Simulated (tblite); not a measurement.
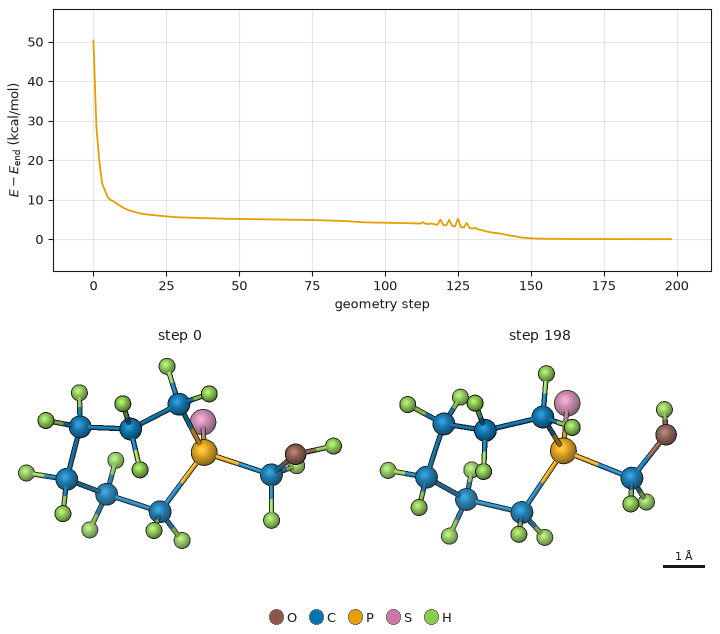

First and last geometry of a relaxation of C7H15OPS, with the history of the run. A ball-and-stick model, seen from a free direction.

The calculation used tblite, GFN2-xTB geometry optimisation, gas phase. 

Question: Read the history and describe the run.

Answer: It converged. The energy falls by 50.3 kcal/mol in 198 geometry steps. The largest move after the best rigid fit is that of an H atom, 1.68 Å. Largest moves by element: H 1.68 Å, O 0.90 Å, C 0.52 Å, S 0.48 Å, P 0.05 Å. Some distances before and after: P–S 1.738 → 1.944 Å, C–P 1.776 → 1.868 Å, C–P 1.803 → 1.851 Å, C–C 1.494 → 1.535 Å. Bond angles that change, for instance: C–P–C 114.9° → 103.1°, S–P–C 105.9° → 115.8°, O–C–P 115.3° → 108.4°. Among other motions, torsion angles change about C–O by about 85°, C–P by about 60°, C–C by about 25°.

```tsv
step	E − E(0), kcal/mol
0	0.00
1	-21.71
2	-30.55
3	-36.29
4	-38.03
5	-39.80
6	-40.44
7	-40.79
8	-41.33
9	-41.80
10	-42.26
20	-44.19
30	-44.80
40	-45.05
50	-45.20
59	-45.27
69	-45.40
79	-45.55
89	-45.87
99	-46.15
109	-46.28
119	-45.34
129	-47.52
139	-48.84
149	-50.05
158	-50.24
168	-50.27
178	-50.29
188	-50.30
198	-50.32
```

Time and hardware: the GFN2-xTB geometry optimisation behind this (25 atoms in its input) took 2.3 s of wall time on one thread of Arm Neoverse V1, with a peak memory of 0.18 GiB. The host was shared with other jobs.
